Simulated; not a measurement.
# ScRhCO (element-swapped structure): how the settings move a single-point run, part 2 of 2

How sensitive is a single-point run of ScRhCO (element-swapped structure) to its settings? A reference run comes first, then four runs with altered input.

Reference level DFT PBE, plane waves, PAW, scalar-relativistic, no spin polarisation. The steps go on from the part before.

**6. Variant: occupations.method tetrahedron_uncorrected, hubbard.sites [{species: Rh, l: d, u_eff: 4.0}], hubbard.double_counting amf, accuracy medium, width left out**

Contents of input.yaml:

```yaml
crystal:
  lattice:
    - [1.618975, 2.804141, 0.0]
    - [-1.618975, 2.804141, 0.0]
    - [0.0, -1.869427, 9.971075]
  atoms:
    - { symbol: Sc, position: [0.0, 0.0, 0.0] }
    - { symbol: Sc, position: [0.5, 0.5, 0.5] }
    - { symbol: Rh, position: [0.73919, 0.73919, 0.21757] }
    - { symbol: Rh, position: [0.26081, 0.26081, 0.78243] }
    - { symbol: O, position: [0.19972, 0.19972, 0.59916] }
    - { symbol: O, position: [0.80028, 0.80028, 0.40084] }
    - { symbol: C, position: [0.61816, 0.61816, 0.85448] }
    - { symbol: C, position: [0.38184, 0.38184, 0.14552] }
  symmetry: { tolerance: 0.0003 }
kpoints:
  mp_grid: { grid: [6, 6, 6], shift: [0, 0, 0] }
magnetization:
  spin_polarized: false
scf:
  occupations: { method: tetrahedron_uncorrected }
hamiltonian:
  pseudopotentials: { kind: paw }
  xc: pbe
  hubbard: { sites: [{ species: Rh, l: d, u_eff: 4.0 }], double_counting: amf }
basis:
  ecutwfc: 420
output:
  forces: true
  stress: true
  eigenvalues: true
  write_density: true
  write_potential: true
  elf: true
  volumetric_format: npy
accuracy: medium
```

The run is started by

```bash
$ dft run input.yaml --threads 1 --pin off --max-ram 2560MiB --backend cpu --events-out ev --progress --plain --runs-dir out
```

The program printed:

```text
Warning: crystal.lattice misses the space group found at crystal.symmetry.tolerance 3.0e-4 in a digit that the deck types, which is why this is a warning: making the lattice exact moves one of its numbers by a whole unit of that number's last typed decimal, or more. The operation that it misses by the most changes a squared length by the fraction 3.68e-6. The run uses the lattice that is a stretch of the typed one, with no rotation, onto the one that keeps every operation to a double's rounding (on a very oblique basis the stretch itself rounds by more); the deck's lattice vector that moved farthest moved by 3.44e-6 Å. To run the lattice as typed, set crystal.symmetry.tolerance under 3.67e-6, the least fraction by which an operation that the lattice misses changes a squared length (the same key also sets how far an atom may lie from its image, so lowering it can lose operations that the atoms keep only within it), or set crystal.symmetry.detect: false (a key that needs symmetry detection or time reversal refuses this as the deck is read). crystal.lattice made exact, in Å and degrees: [[1.6189732805987462, 2.8041439780934927, -4.68713331289928e-8], [-1.6189732805987462, 2.8041439780934927, -4.68713331289928e-8], [0.0, -1.86942915206224, 9.97107503124756]]. Pasted over the deck's crystal.lattice, beside positions in fractional coordinates, it runs the same cell (given as lengths and angles, that cell in the form's own orientation, a rigid turn of the misfit's size from the one run here, for which a checkpoint.post_process_only pass over this run's state can be refused: where this run relaxes nothing, give such a pass this deck's own crystal.lattice, as typed; behind a relaxation, as crystal.lattice, the state's own cell, identity.cell in its checkpoint.json), and a matrix so pasted ends this notice, except on a very skew basis of the lattice, where the rounding of the pasted numbers themselves can read as a misfit: the cell is then moved again, and that move is told again. The lattice as run is in this notice's lattice.as_run_ang field (Run.prep()["deck_notices"] in Python, the deck_notice line of an events file, deck_notices of dft run --dry-run=json, or deck_notices in record.json in the deck's checkpoint.write directory).
Warning: RAYON_NUM_THREADS=1 ignored (pool sized by the plan → 1); use --threads N
Sc: projections on atomic orbitals take those of the free atom [Ne] 3s2 3p6 3d1 4s2, of charge +0.00 (hamiltonian.pseudopotentials.projection_atoms); the dataset's partial waves leave at most 3.7e-7 of an orbital's norm unspanned inside its sphere
Rh: projections on atomic orbitals take those of the free atom [Ar 3d10] 4s2 4p6 4d8 5s1, of charge +0.00 (hamiltonian.pseudopotentials.projection_atoms); the dataset's partial waves leave at most 8.9e-6 of an orbital's norm unspanned inside its sphere
O: projections on atomic orbitals take those of the free atom [He] 2s2 2p4, of charge +0.00 (hamiltonian.pseudopotentials.projection_atoms); the dataset's partial waves leave at most 1.9e-8 of an orbital's norm unspanned inside its sphere
C: projections on atomic orbitals take those of the free atom [He] 2s2 2p2, of charge +0.00 (hamiltonian.pseudopotentials.projection_atoms); the dataset's partial waves leave at most 3.7e-9 of an orbital's norm unspanned inside its sphere
band count auto-derived: 47 (N_el = 76.0; filled up to band 38; 46 by the electrons, moments and atoms)
Engine: dft, aarch64-unknown-linux-gnu
Pseudopotentials: kind: paw
Pseudopotential: Sc, paw, valence charge 11, recommended cutoff 420 eV (normal), Sc.paw
Pseudopotential: Rh, paw, valence charge 17, recommended cutoff 420 eV (normal), Rh.paw
Pseudopotential: O, paw, valence charge 6, recommended cutoff 420 eV (normal), O.paw
Pseudopotential: C, paw, valence charge 4, recommended cutoff 420 eV (normal), C.paw
Functional definition: PBE
  parameter kappa = 0.804
  parameter beta = 0.06672455060314922
  exchange = pbe_x(kappa = kappa, mu = beta*pi^2/3)
  correlation = pbe_c(beta = beta)
Crystal: 8 atoms, lattice volume = 90.534 Å³
Basis set: ecut = 420 eV, 1803 PW (Γ), exchange–correlation on 48×48×144 points (8 copies of the dense FFT grid, shifted against one another)
Bands: 47, of which v1, the nominal top of the filled ones, is band 38 counted from 1 (37 counted from 0)
Symmetry: 12 space group operations
Space group: R-3m (ITA 166), of the structure as read, at distance tolerance 1.3e-3 Å
k-points: 32 of 216
Non-local potential: Sc, projectors of the file, l = 0: 3, l = 1: 2, l = 2: 3, l = 3: 1
Non-local potential: Rh, projectors of the file, l = 0: 3, l = 1: 2, l = 2: 2, l = 3: 1
Non-local potential: O, projectors of the file, l = 0: 2, l = 1: 2, l = 2: 1
Non-local potential: C, projectors of the file, l = 0: 2, l = 1: 2, l = 2: 1
PAW form: soft (Blöchl's): semilocal exchange-correlation on the pseudo side does not see the compensation charge
PAW one-centre angular grid: Sc, 590 points (default); XC on 64 Gauss nodes
PAW one-centre angular grid: Rh, 590 points (default); XC on 64 Gauss nodes
PAW one-centre angular grid: O, 110 points (default); XC on 64 Gauss nodes
PAW one-centre angular grid: C, 110 points (default); XC on 64 Gauss nodes
Initial density: superposition of atomic densities (chi_scale 0.1, normalization cell, long waves of neutral atoms (reshape's long-wave potential 3.02 eV rms, cloud 2.46 Å wide))
Initial wavefunctions: pseudopotential atomic-orbital guess
Functional: x = pbe(κ = 0.804, μ = 0.2195149727645171), c = pbe(β = 0.06672455060314922)
SCF iter   1: F=—  HF=-18736.640105 eV  |F-HF|=—  |Δ(HF+E_count)|=         —  Δρ=3.36e-1  dr2=3.56e2  ethr=3.10e-3  ⟨swp⟩=5.9  Hψ=5228  notcnv=0
preconditioner: auto → Kerker (q_TF=auto, 2.650 Å⁻¹)  [metal: no gap  n_scr=32 (ndim 8)  ℏωp=25.9 eV  f_vac=0.000]
SCF iter   2: F=—  HF=-18723.937694 eV  |F-HF|=—  |Δ(HF+E_count)|=    1.27e1  Δρ=1.59e-1  dr2=2.66e1  ethr=3.10e-3  ⟨swp⟩=5.0  Hψ=4193  notcnv=0  defer=70
SCF iter   3: F=—  HF=-18719.805421 eV  |F-HF|=—  |Δ(HF+E_count)|=    4.13e0  Δρ=7.39e-2  dr2=8.51e0  ethr=3.10e-3  ⟨swp⟩=3.8  Hψ=3253  notcnv=0  defer=53
SCF iter   4: F=—  HF=-18718.685080 eV  |F-HF|=—  |Δ(HF+E_count)|=    1.12e0  Δρ=4.95e-2  dr2=7.87e0  ethr=3.10e-3  ⟨swp⟩=4.2  Hψ=4092  notcnv=0  defer=60
SCF iter   5: F=—  HF=-18718.259538 eV  |F-HF|=—  |Δ(HF+E_count)|=   4.26e-1  Δρ=3.59e-2  dr2=4.48e0  ethr=3.10e-3  ⟨swp⟩=3.2  Hψ=2560  notcnv=0  defer=67
SCF iter   6: F=—  HF=-18717.867896 eV  |F-HF|=—  |Δ(HF+E_count)|=   3.92e-1  Δρ=1.16e-2  dr2=4.55e-1  ethr=3.10e-3  ⟨swp⟩=3.0  Hψ=2340  notcnv=0  defer=60
SCF iter   7: F=—  HF=-18717.845099 eV  |F-HF|=—  |Δ(HF+E_count)|=   2.28e-2  Δρ=8.59e-3  dr2=1.22e-1  ethr=5.99e-4  ⟨swp⟩=3.1  Hψ=2184  notcnv=0  defer=54
SCF iter   8: F=—  HF=-18717.827217 eV  |F-HF|=—  |Δ(HF+E_count)|=   1.79e-2  Δρ=1.96e-3  dr2=7.09e-3  ethr=1.61e-4  ⟨swp⟩=3.4  Hψ=2532  notcnv=0  defer=39
SCF iter   9: F=—  HF=-18717.826313 eV  |F-HF|=—  |Δ(HF+E_count)|=   9.05e-4  Δρ=6.66e-4  dr2=1.53e-3  ethr=9.33e-6  ⟨swp⟩=3.0  Hψ=2257  notcnv=0  defer=39
SCF iter  10: F=—  HF=-18717.826110 eV  |F-HF|=—  |Δ(HF+E_count)|=   2.02e-4  Δρ=2.25e-4  dr2=7.75e-5  ethr=2.02e-6  ⟨swp⟩=3.4  Hψ=2051  notcnv=0  defer=39
SCF iter  11: F=—  HF=-18717.826102 eV  |F-HF|=—  |Δ(HF+E_count)|=   8.57e-6  Δρ=8.68e-5  dr2=8.21e-6  ethr=1.02e-7  ⟨swp⟩=2.9  Hψ=2693  notcnv=0  defer=36
SCF iter  12: F=—  HF=-18717.826103 eV  |F-HF|=—  |Δ(HF+E_count)|=   1.68e-6  Δρ=2.70e-5  dr2=6.58e-7  ethr=1.08e-8  ⟨swp⟩=3.2  Hψ=2664  notcnv=0  defer=36
SCF iter  13: F=—  HF=-18717.826104 eV  |F-HF|=—  |Δ(HF+E_count)|=   3.56e-7  Δρ=1.64e-5  dr2=2.62e-7  ethr=8.66e-10  ⟨swp⟩=2.8  Hψ=2692  notcnv=0  defer=36
SCF iter  14: F=-18717.826104 eV  HF=-18717.826104 eV  |F-HF|=5.05e-8  |Δ(HF+E_count)|=   4.21e-9  Δρ=7.64e-6  dr2=7.46e-8  ethr=1.32e-10  ⟨swp⟩=10.5  Hψ=10828  notcnv=0
SCF 1 converged in 14 iterations: F = -18717.826104 eV  dr2 = 7.46e-8
SCF converged after 14 iterations
Free energy (F): -18717.826104 eV
Harris-Foulkes:  -18717.826104 eV  (|F-HF|=5.05e-8)
Internal energy: -18717.825467 eV  (E = F + TS)
E sigma→0 (E₀):  -18717.826104 eV
Entropy (-TS):   -0.000637 eV (-0.080 meV/atom)
Fermi energy:    15.643357 eV
--- Per-component energies (eV) ---
  E_band       = -535.364941
  E_kinetic    = 2212.797967
  E_local      = -6251.479098  (includes V_loc(G=0)·N_el)
  E_nonlocal   = 1020.542399
  E_hartree    = 2236.191678
  E_xc         = -903.021184
  E_vxc        = -1132.312894  (∫ρ·V_xc dr)
  E_hubbard    = -0.431567  (on-site DFT+U / exact-exchange correction)
  E_vhub       = -0.863136  (the Hubbard potential's part of the band-sum identity)
  E_paw        = -9598.068176  (= ΣΔE_a)
  E_vpaw       = -856.429802  (= ΣTr[D̂ρ^β])
  E_aug_tail   = 0.006691  (compensation charges beyond the density's cutoff)
  E_ewald      = -7434.364177
  E_smearing   = -0.000637  (= −TS)
  E_closure    = 0.000000  (closes the sum)
  Σ components = -18717.826104   (vs F -18717.826104, Δ=0.00e0)
DFT+U double counting: amf (around mean field; hamiltonian.hubbard.double_counting)
--- Forces (eV/Å), atoms counted from 1 ---
  atom   1  Sc     0.00000000     0.00000000     0.00000000
  atom   2  Sc     0.00000000    -0.00000000     0.00000000
  atom   3  Rh     0.00000000    -0.00000008    -4.93434895
  atom   4  Rh     0.00000000     0.00000008     4.93434895
  atom   5  O      0.00000000    -0.00000008    -5.06573325
  atom   6  O      0.00000000     0.00000008     5.06573325
  atom   7  C      0.00000000     0.00000000     0.29681419
  atom   8  C      0.00000000    -0.00000000    -0.29681419
  max |Σ_I F_I| component: 8.88e-16 eV/Å
--- Stress (GPa, compression-positive) ---
        6.982023       0.000000       0.000000
       -0.000000       6.982023       0.000001
        0.000000       0.000001      45.569696
  P = ⅓ Tr σ = 19.8446 GPa (198.446 kbar)
--- Band table (eV; the first three rows and the last of 32) ---
  k-point 0: bands = ["-64.2033", "-64.2033", "-34.5873", "-33.2480", "-32.2943", "-32.2787", "-32.0461", "-32.0461", "-32.0461", "-32.0461", "-13.4401", "-13.0325", "-13.0325", "-12.1535", "-11.6808", "-11.6808", "-4.9758", "-3.8960", "2.7725", "3.5569", "7.4737", "8.9598", "8.9598", "9.1240", "9.3054", "9.5070", "9.5070", "9.6189", "9.6189", "10.4831", "10.4831", "11.4332", "12.2821", "12.2821", "13.2871", "13.2871", "16.2285", "16.7350", "16.7350", "17.4338", "17.4338", "18.1151", "18.1599", "18.1902", "18.6061", "18.6061", "19.5621"]
  k-point 1: bands = ["-64.2033", "-64.2033", "-34.5873", "-33.2480", "-32.2942", "-32.2788", "-32.0461", "-32.0461", "-32.0461", "-32.0461", "-13.4401", "-13.0325", "-13.0325", "-12.1535", "-11.6808", "-11.6808", "-4.9753", "-3.8967", "2.7758", "3.5539", "7.4868", "8.9084", "8.9665", "8.9665", "9.4703", "9.4703", "9.5517", "9.6532", "9.6532", "10.4691", "10.4691", "11.3789", "12.3280", "12.3280", "13.2405", "13.2405", "16.2990", "16.7542", "16.7542", "17.4389", "17.4389", "17.8408", "18.1026", "18.4785", "18.6069", "18.6069", "19.5058"]
  k-point 2: bands = ["-64.2034", "-64.2033", "-34.5873", "-33.2481", "-32.2939", "-32.2791", "-32.0461", "-32.0461", "-32.0461", "-32.0461", "-13.4401", "-13.0325", "-13.0325", "-12.1536", "-11.6808", "-11.6808", "-4.9744", "-3.8980", "2.7825", "3.5476", "7.5152", "8.7042", "8.9810", "8.9810", "9.4193", "9.4193", "9.6991", "9.6991", "9.8299", "10.4413", "10.4413", "11.2563", "12.4346", "12.4346", "13.1321", "13.1321", "16.4665", "16.7927", "16.7927", "17.4484", "17.4484", "17.5537", "18.0579", "18.6113", "18.6113", "18.6607", "19.4027"]
  k-point 31: bands = ["-64.1961", "-64.1961", "-34.5202", "-33.1840", "-32.2820", "-32.2820", "-32.1162", "-32.1161", "-32.1064", "-32.1010", "-13.4510", "-13.4510", "-13.2460", "-12.0555", "-11.9642", "-11.9642", "-4.1246", "-4.1246", "4.2892", "4.2904", "8.2828", "8.3422", "8.5270", "8.7629", "8.8856", "9.2141", "9.8128", "10.3494", "11.1920", "11.2265", "11.2664", "11.6950", "12.0574", "12.1036", "13.8638", "14.0238", "14.7332", "14.8342", "15.3841", "15.6041", "16.3939", "16.5458", "17.6565", "18.2042", "18.2074", "19.2705", "19.7172"]
Occupation matrices written to <dir>
```

Wall time 24 s (1 thread, shared host); peak memory 0.52 GiB.

Changing the smearing, Hubbard U and accuracy level moves the energy by -13.3 meV/atom (σ→0 values), and the pressure goes from 19.2 to 19.8 GPa and the largest force goes from 5.47 to 5.07 eV/Å. The U term adds an energy of its own, so the shift says nothing about which run is better.

**7. Side by side**

What follows sums up all 2 parts.

| run | ending | energy change | pressure (GPa) | gap (eV) | force (eV/Å) | cycles | time |
| --- | --- | --- | --- | --- | --- | --- | --- |
| reference | converged | 0 | 19.2 | 0.00 | 5.47 | 9 | 13 s |
| 1: occupations.method methfessel_paxton, occupations.width 0.2, lower_state_search standard | converged | +0.9 meV/atom (σ→0) | 19.1 | 0.00 | 5.45 | 9 | 14 s |
| 2: mp_grid.grid [8, 8, 8], xc lda | converged | not comparable | 6.2 | 0.00 | 5.34 | 10 | 20 s |
| 3: starting moments, spin_polarized true, xc r2scan | converged | not comparable | 16.6 | 0.00 | 5.68 | 21 | 2.4 min |
| 4: occupations.method tetrahedron_uncorrected, hubbard.sites [{species: Rh, l: d, u_eff: 4.0}], hubbard.double_counting amf, accuracy medium, width left out | converged | -13.3 meV/atom (σ→0) (U changed: no physical gain or loss) | 19.8 | 0.00 | 5.07 | 14 | 24 s |

Times don't compare one to one where runs were asked for different outputs or read a saved state (see the inputs); cycles may leave out searches for a lower state.

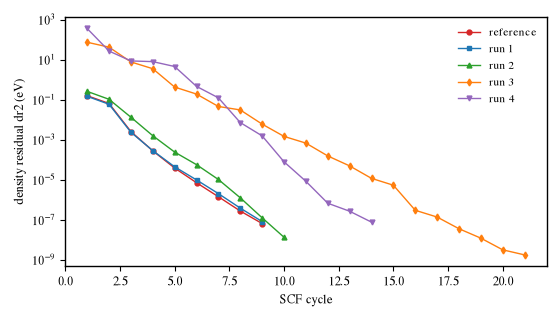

Residual by cycle in the longest SCF loop of each run; runs are numbered as in the table.

What this shows: «occupations.method methfessel_paxton, occupations.width 0.2, lower_state_search standard» moves the energy by +0.9 meV/atom. Run 3 ran under the cutoff that the potentials recommend, as the log warns, so basis error is mixed into its values. A changed U is a change of model: its shifts are not errors of convergence. The structure is not at rest: the sound run finds 19 GPa, so these are no properties of the relaxed crystal. 

The reference has limits of its own: its mesh is coarse for a cell with so small a gap or none; the structure is made up and not relaxed.
